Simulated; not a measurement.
**CBeOS: density, localisation and related maps**

Input file:

```
crystal:
  periodic: [false, false, false]
  atoms:
    - {symbol: C, position_ang: [-0.665537, -0.392042, 0.165027]}
    - {symbol: Be, position_ang: [0.809272, 0.737686, 0.578790]}
    - {symbol: O, position_ang: [-0.493081, 0.308363, 1.238402]}
    - {symbol: S, position_ang: [0.779511, -0.174016, -1.031266]}
basis:
  gaussian:
    orbitals: def2-TZVPD
hamiltonian:
  xc: pbe0
output:
  forces: true
  orbitals: {seedname: orbitals}
```

Run with:

```sh
dft run input.yaml --threads 2 --pin off --max-ram 4350MiB --events-out events.jsonl --progress --plain --runs-dir runs
```

Geometry: B3LYP-D4/def2-TZVP.

Level of theory: isolated molecule in a Gaussian basis; Kohn-Sham density functional theory, functional PBE0.

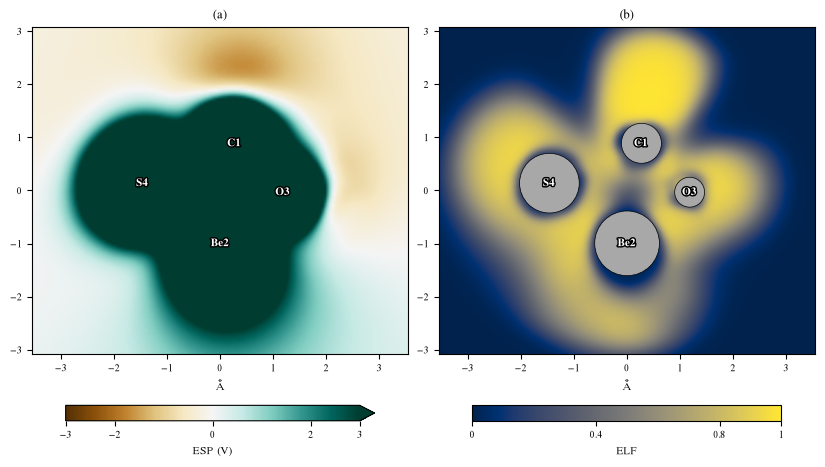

Figure 1. (a) electrostatic potential; (b) ELF on the molecular plane. Grey discs cover the atomic cores in the ELF map.

> Describe what can be read from this map.

- The plane passes through C, Be, O and S nuclei.
- C–O (1.29 Å): the ELF peaks at about 0.85 between the atoms (a short, strongly polar bond).
- Be–O (1.52 Å): the ELF peaks at about 0.90 in the valence shell of O, 0.6 Å from its nucleus, and is about 0.80 at the midpoint.
- Be–S (1.85 Å): the ELF peaks at about 0.85 in the valence shell of S, 0.9 Å from its nucleus, and is about 0.85 at the midpoint.
- C–S (1.89 Å): the ELF peaks at about 0.85 between the atoms, as expected for a shared electron pair.
- C–Be (1.90 Å): the ELF peaks at about 0.55 in the valence shell of C, 0.6 Å from its nucleus, and is about 0.35 at the midpoint.
- The ELF also peaks beside O3 and S4, away from the bonds: lone-pair regions.
- In this plane, outside the dense part of the molecule, the potential is most negative (−1.7 V) near C1.

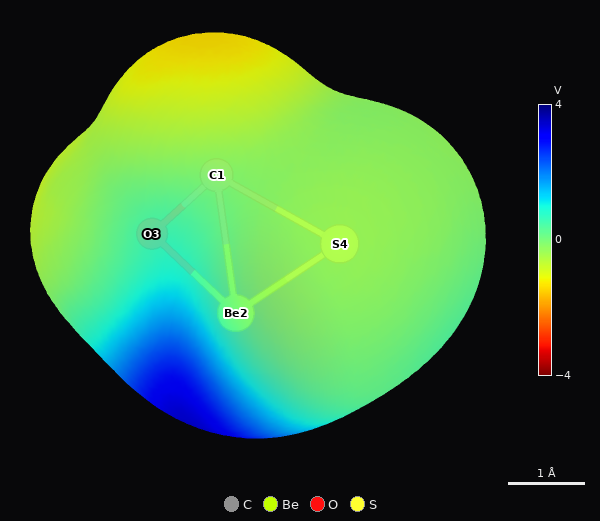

Figure 2. The molecular electrostatic potential painted on the density surface at 0.002 e/bohr³, seen at a tilt; the colour scale runs from red (negative) to blue (positive).

> Where is the surface potential most negative and most positive?

The most negative region (about −1.4 V) lies over C1, the most positive (about +3.4 V) over Be2.

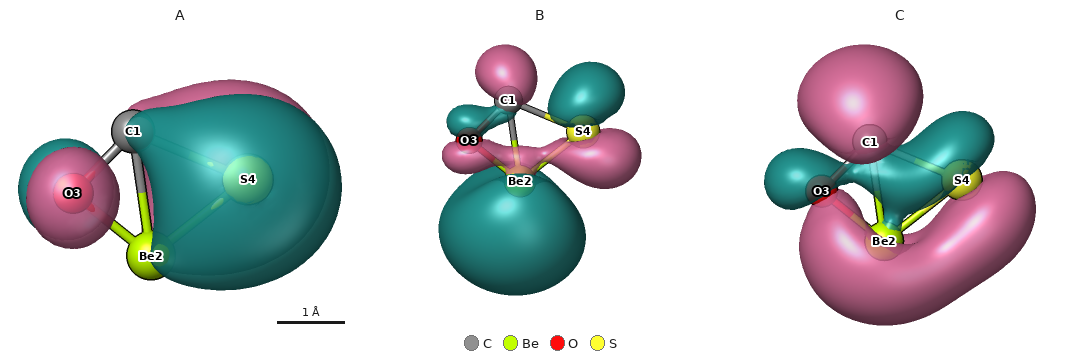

Figure 3. Three frontier orbitals at ±0.08 Å⁻³ᐟ² (teal and pink are the two phases), in no order.

> Which picture is the HOMO−1, the HOMO and the LUMO?

A is the HOMO−1 (−8.12 eV). It lies mainly on S4 (about 75 %) and O3 (about 10 %); it changes sign across the molecular plane (π type); π-antibonding (a node) across Be2–O3. C is the HOMO (−6.74 eV). It lies mainly on C1 (about 50 %), S4 (about 20 %), Be2 (about 20 %) and O3 (about 10 %); it is symmetric in the molecular plane (an in-plane orbital: σ, lone-pair or in-plane π type). B is the LUMO (−2.58 eV). It lies mainly on Be2 (about 70 %), S4 (about 20 %) and C1 (about 5 %).

> What is the HOMO–LUMO gap?

4.16 eV between the orbital energies.

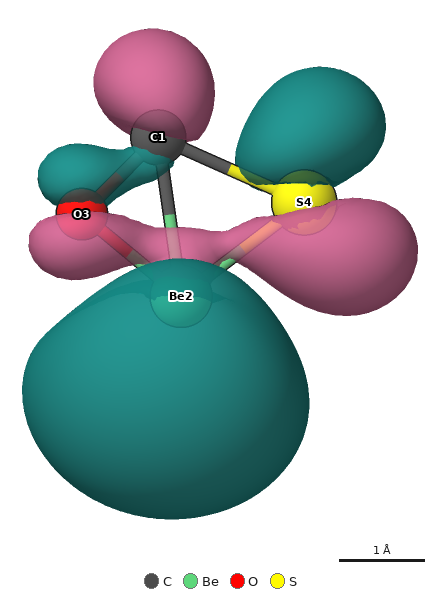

Figure 4. The LUMO at ±0.08 Å⁻³ᐟ² (teal and pink are the two phases), seen across its widest extent.

> Where does this orbital lie, and at what energy?

It lies mainly on Be2 (about 70 %), S4 (about 20 %) and C1 (about 5 %). Its energy is −2.58 eV.

The run behind this (4 atoms in its input) took 2.1 s of wall time on 2 threads of Arm Neoverse V1. The host was shared, so the time is rough. The program was a development build.
